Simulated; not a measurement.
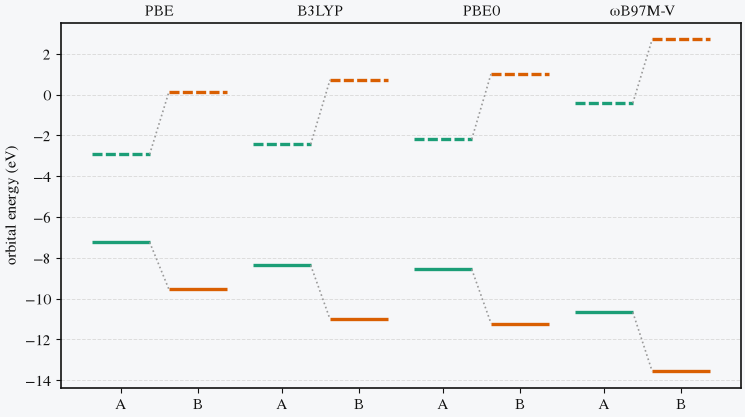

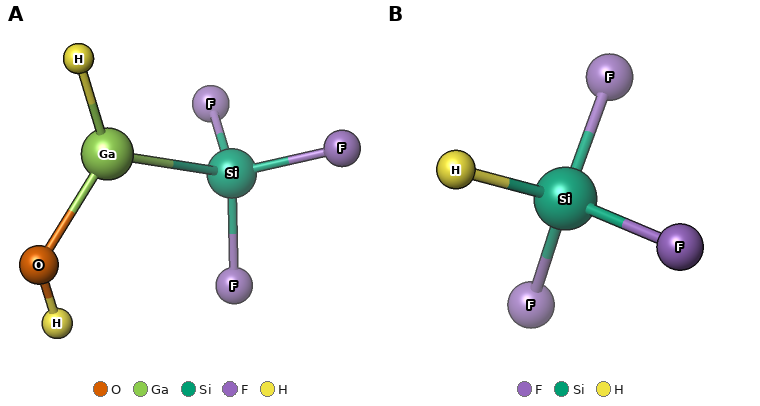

One change: A, GaSiH₂OF₃ (SMILES [OH][GaH][Si](F)(F)F), becomes B, SiHF₃ (SMILES F[SiH](F)F). GaH₂O (bound through Ga) on Si is replaced by H. HOMO (solid) and LUMO (dashed) computed in def2-TZVPP at PBE0-D4/def2-TZVP geometries, both minima by their frequencies, gas phase. Empty levels above zero depend strongly on the basis.

### What does the change do to HOMO and LUMO?

PBE: the HOMO falls by 2.31 eV, the LUMO rises by 3.06 eV, and the separation goes from 4.31 to 9.69 eV. B3LYP: the HOMO falls by 2.65 eV, the LUMO rises by 3.16 eV, and the separation goes from 5.93 to 11.73 eV. PBE0: the HOMO falls by 2.66 eV, the LUMO rises by 3.21 eV, and the separation goes from 6.38 to 12.25 eV. ωB97M-V: the HOMO falls by 2.89 eV, the LUMO rises by 3.12 eV, and the separation goes from 10.26 to 16.26 eV.

### Do the functionals agree on the effect?

They agree on the direction for both levels; the HOMO shift lies between −2.89 and −2.31 eV and the LUMO shift between 3.06 and 3.21 eV, while the separations themselves differ by up to 6.6 eV between functionals.
